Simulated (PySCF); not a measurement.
**C4H9PSi2: density, localisation and related maps**

```xyz
16

C    -0.4123   -2.1529    1.7654
C    -0.5923   -1.5602    0.7344
Si   -0.7847   -0.6240   -0.8568
C    -1.5225    1.0676   -0.4710
C    -2.0571    1.4085    0.6899
P     1.1624   -0.2585   -1.9242
Si    2.4309    0.5707   -0.2889
H    -0.2747   -2.6761    2.6685
H    -1.6335   -1.4210   -1.7582
H    -1.4831    1.8042   -1.2652
H    -2.1151    0.7085    1.5075
H    -2.4609    2.3920    0.8792
H     1.6102   -1.5589   -1.8119
H     2.4161   -0.2439    0.9274
H     3.7953    0.6464   -0.8116
H     1.9138    1.9065    0.0041
```

Geometry: GFN2-xTB.

Theory: PBE0/pcSseg-1, SCF density, gas phase, non-relativistic in PySCF 2.14.0.

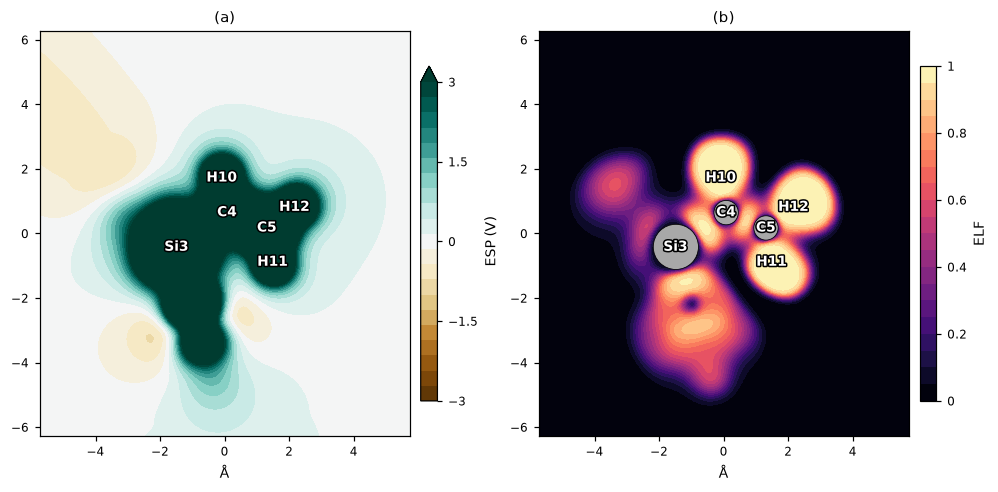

Figure 1. (a) electrostatic potential; (b) ELF on the plane of atoms C4, C5 and H11. Grey discs cover the atomic cores in the ELF map.

Q: Describe what can be read from this map.

A:
- The section cuts through Si, C and H sites.
- C–Si (1.89 Å): the ELF peaks at about 0.95 between the atoms; a covalent bond.
- C–H (1.08 Å): the ELF climbs to about 1 towards the hydrogen, as it does in any bond to H; a covalent bond by its length.
- C–C (1.32 Å): the ELF peaks at about 0.90 between the atoms; a short, multiple covalent bond.
- In this plane, outside the dense part of the molecule, the potential is most negative (−0.7 V) near C2, which lies off the plane.

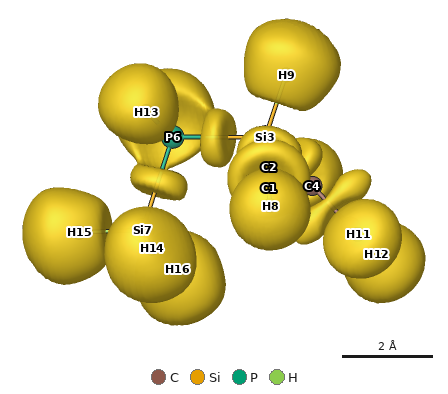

Figure 2. Isosurface of the electron localisation function at 0.8 (yellow), seen from one side. Only the valence region is drawn (cores and ρ < 0.01 e/Å³ removed).

Q: Describe the localisation domains.

A: The surface consists of two regions between bonded C–C atoms (shared pairs), two regions between bonded C–Si atoms (shared pairs), nine regions around hydrogen nuclei and one region on P in which the atom's valence shell and bonds are merged.


C–C (1.20 Å): the ELF peaks at about 0.85 between the atoms (a short, multiple covalent bond). C–Si (1.86 Å): the ELF peaks at about 0.95 between the atoms: a shared electron pair.

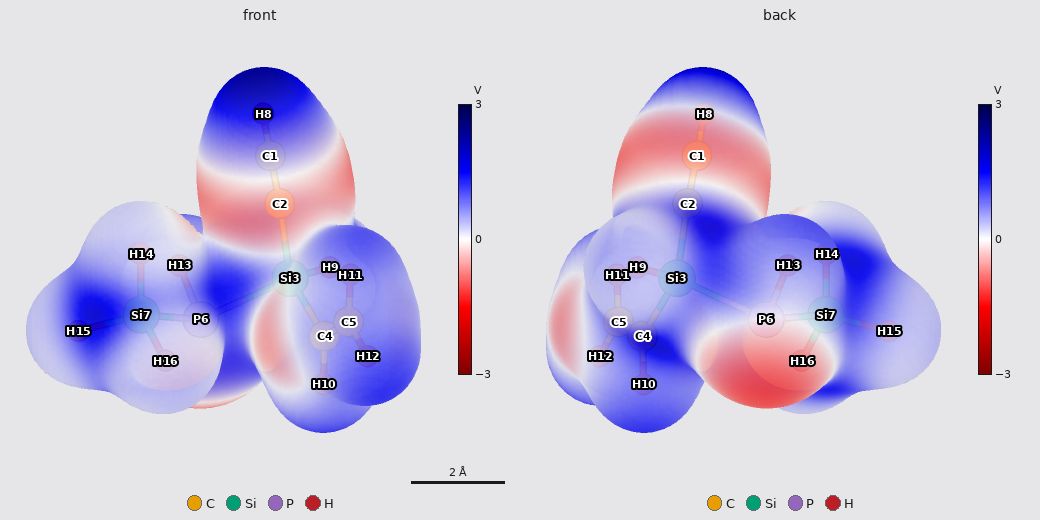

Figure 3. The electrostatic potential painted on the density surface at 0.004 e/bohr³, seen from the front and from behind; red is negative and blue positive.

Q: Which sites attract a positive test charge, and which a negative one?

A: A positive charge is drawn to the negative regions and a negative charge to the positive ones. The most negative region (about −1.1 V) lies over P6, the most positive (about +2.2 V) over H8.

Q: What dipole moment does the calculation give?

A: Its dipole moment is 1.58 D.

The PBE0/pcSseg-1 NMR shielding run behind this (16 atoms in its input) took 44 s of wall time on one thread of Arm Neoverse V1, with a peak memory of 0.84 GiB. The host was shared, so the time is rough.
